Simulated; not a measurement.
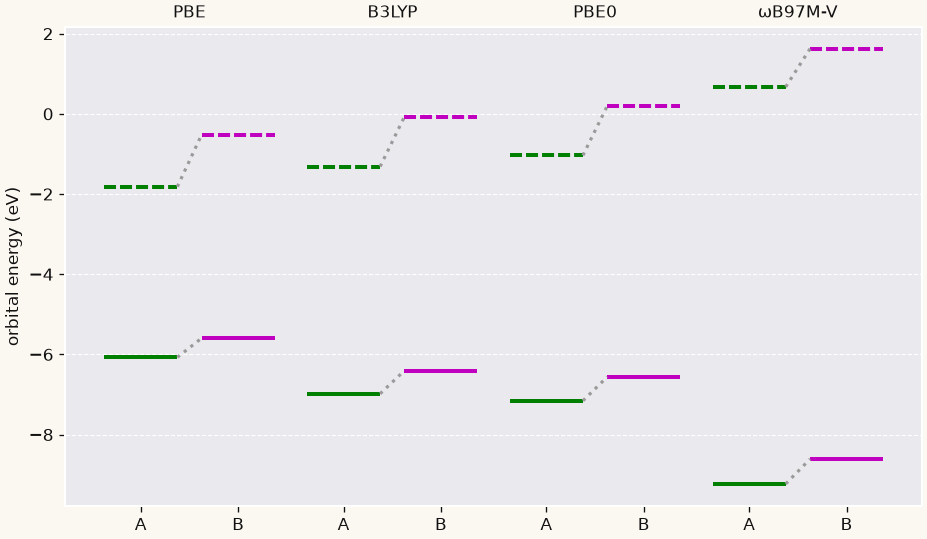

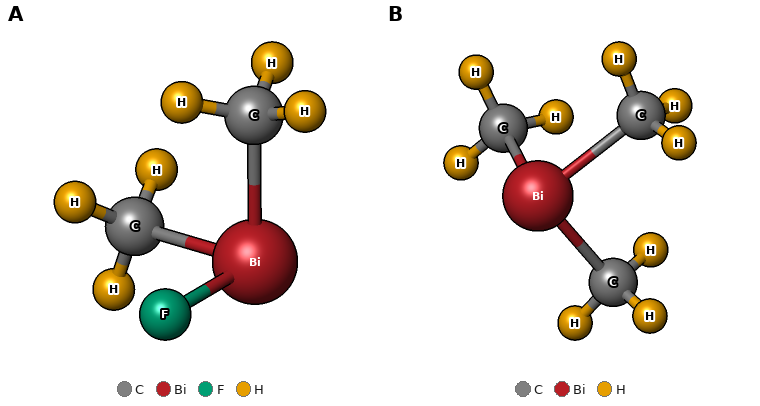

One change: A, C₂H₆BiF (SMILES [CH3][Bi]([CH3])[F]), becomes B, C₃H₉Bi (SMILES [CH3][Bi]([CH3])[CH3]). F on Bi is replaced by CH₃. HOMO (solid) and LUMO (dashed) computed in def2-TZVPP at PBE0-D4/def2-TZVP geometries, both minima by their frequencies, gas phase. Empty levels above zero depend strongly on the basis.

### What does the change do to HOMO and LUMO?

PBE: the HOMO rises by 0.48 eV, the LUMO rises by 1.30 eV, and the separation goes from 4.25 to 5.08 eV. B3LYP: the HOMO rises by 0.58 eV, the LUMO rises by 1.25 eV, and the separation goes from 5.67 to 6.33 eV. PBE0: the HOMO rises by 0.60 eV, the LUMO rises by 1.23 eV, and the separation goes from 6.12 to 6.76 eV. ωB97M-V: the HOMO rises by 0.62 eV, the LUMO rises by 0.95 eV, and the separation goes from 9.90 to 10.24 eV.

### Do the functionals agree on the effect?

They agree on the direction for both levels; the HOMO shift lies between 0.48 and 0.62 eV and the LUMO shift between 0.95 and 1.30 eV, while the separations themselves differ by up to 5.6 eV between functionals.

Note: core potentials past krypton; spin-orbit coupling is left out, and with Bi it can shift these values.
